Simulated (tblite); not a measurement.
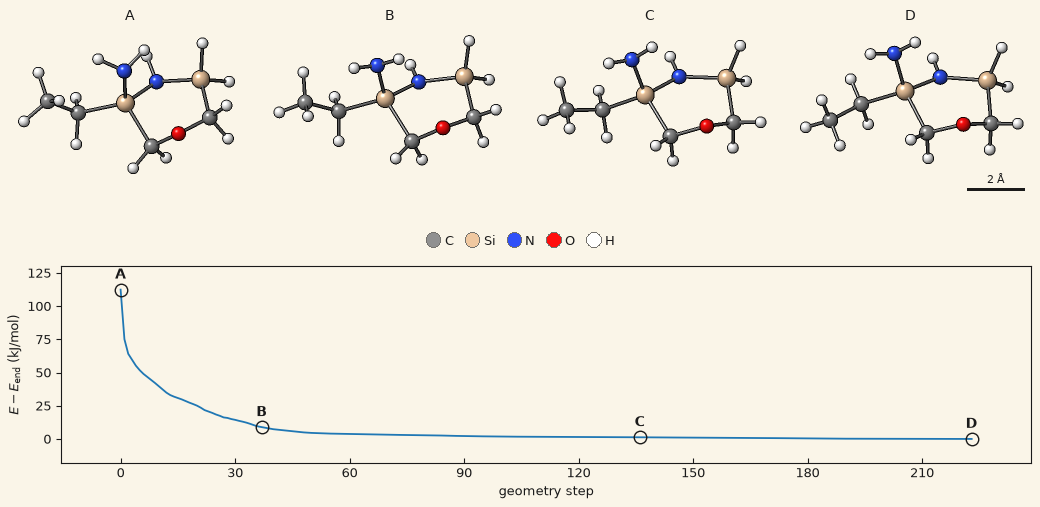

Frames of a relaxation of C4H14N2OSi2, marked on the history of the run. Style: ball-and-stick. Shown face on.

These are results of tblite, GFN2-xTB geometry optimisation, gas phase, not measurements. 

Describe the path.

The largest move after the best rigid fit is that of an H atom, 1.76 Å. By element the largest moves are H 1.76 Å, C 0.77 Å, N 0.75 Å, Si 0.45 Å, O 0.42 Å. Near-neighbour distances that change, for instance: C–Si 1.831 → 1.908 Å, N–Si 1.801 → 1.733 Å, N–Si 1.784 → 1.726 Å, C–O 1.374 → 1.421 Å. Bond angles that change, for instance: Si–N–Si 104.8° → 123.4°, O–C–H 115.9° → 104.4°, C–Si–N 114.7° → 104.3°. Among other motions, torsion angles change about C–Si by about 50°, C–Si by about 40°, C–C by about 35°. After 223 geometry steps the energy has fallen by 112.4 kJ/mol. From step 0 to 37: H atoms move most (0.71 Å), energy −103.6 kJ/mol. From step 37 to 136: an H atom moves most (0.67 Å), energy −7.58 kJ/mol. From step 136 to 223: H atoms move most (0.79 Å), energy −1.28 kJ/mol.

```json
{"step": "0", "E − E(0), kJ/mol": "0.00"}
{"step": "1", "E − E(0), kJ/mol": "-37.33"}
{"step": "2", "E − E(0), kJ/mol": "-48.33"}
{"step": "3", "E − E(0), kJ/mol": "-52.84"}
{"step": "4", "E − E(0), kJ/mol": "-57.26"}
{"step": "5", "E − E(0), kJ/mol": "-60.64"}
{"step": "6", "E − E(0), kJ/mol": "-63.47"}
{"step": "7", "E − E(0), kJ/mol": "-65.73"}
{"step": "8", "E − E(0), kJ/mol": "-67.96"}
{"step": "9", "E − E(0), kJ/mol": "-70.26"}
{"step": "10", "E − E(0), kJ/mol": "-72.64"}
{"step": "21", "E − E(0), kJ/mol": "-88.88"}
{"step": "32", "E − E(0), kJ/mol": "-99.43"}
{"step": "44", "E − E(0), kJ/mol": "-106.35"}
{"step": "55", "E − E(0), kJ/mol": "-108.40"}
{"step": "66", "E − E(0), kJ/mol": "-109.03"}
{"step": "77", "E − E(0), kJ/mol": "-109.56"}
{"step": "88", "E − E(0), kJ/mol": "-110.14"}
{"step": "100", "E − E(0), kJ/mol": "-110.63"}
{"step": "111", "E − E(0), kJ/mol": "-110.78"}
{"step": "122", "E − E(0), kJ/mol": "-110.91"}
{"step": "133", "E − E(0), kJ/mol": "-111.09"}
{"step": "145", "E − E(0), kJ/mol": "-111.35"}
{"step": "156", "E − E(0), kJ/mol": "-111.53"}
{"step": "167", "E − E(0), kJ/mol": "-111.71"}
{"step": "178", "E − E(0), kJ/mol": "-111.99"}
{"step": "189", "E − E(0), kJ/mol": "-112.23"}
{"step": "201", "E − E(0), kJ/mol": "-112.29"}
{"step": "212", "E − E(0), kJ/mol": "-112.37"}
{"step": "223", "E − E(0), kJ/mol": "-112.42"}
```

The GFN2-xTB geometry optimisation behind this (23 atoms in its input) took 2.4 s of wall time on one thread of Arm Neoverse V1, with a peak memory of 0.18 GiB. The host was shared, so the time is rough.
